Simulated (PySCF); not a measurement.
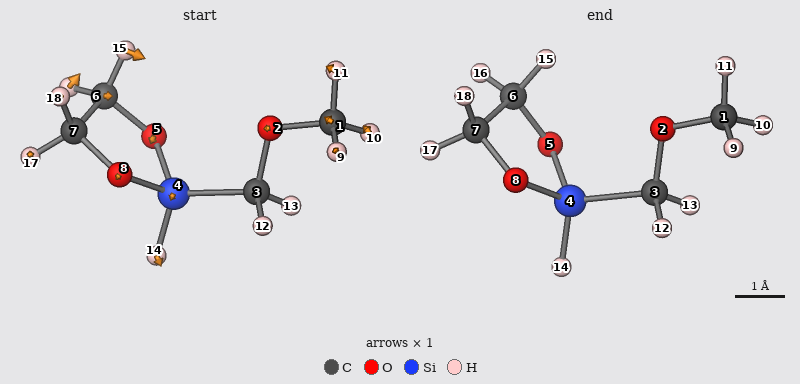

The structure of C₄H₁₀O₃Si before (left) and after (right) a relaxation, at one scale. The orange arrows give the displacements, at their true length.

Style: ball-and-stick. Shown at a tilt.

The start comes from GFN2-xTB. Its atoms were then displaced at random by about 0.01 Å.

Method: PBE0-D3(BJ)/def2-SVP geometry optimisation, gas phase (PySCF 2.14.0, density-fitted response routines). 

> What changed between the two?

The energy falls by 20.2 kJ/mol in 9 geometry steps. The largest move after the best rigid fit is that of H15, 0.50 Å. By element the largest moves are H 0.50 Å, C 0.22 Å, O 0.20 Å, Si 0.17 Å. Among the contacts that change: C3–Si4 1.842 → 1.878 Å, C1–O2 1.426 → 1.393 Å, C1–H10 1.078 → 1.108 Å, Si4–O8 1.645 → 1.674 Å. Bond angles that change, for instance: O8–Si4–H14 110.0° → 114.5°, O5–Si4–H14 106.7° → 110.8°, C3–Si4–H14 113.8° → 109.7°.

Time and hardware: the PBE0-D3(BJ)/def2-SVP geometry optimisation behind this (18 atoms in its input) took 1.9 min of wall time on one thread of Arm Neoverse V2, with a peak memory of 0.67 GiB. The host was shared with other jobs.
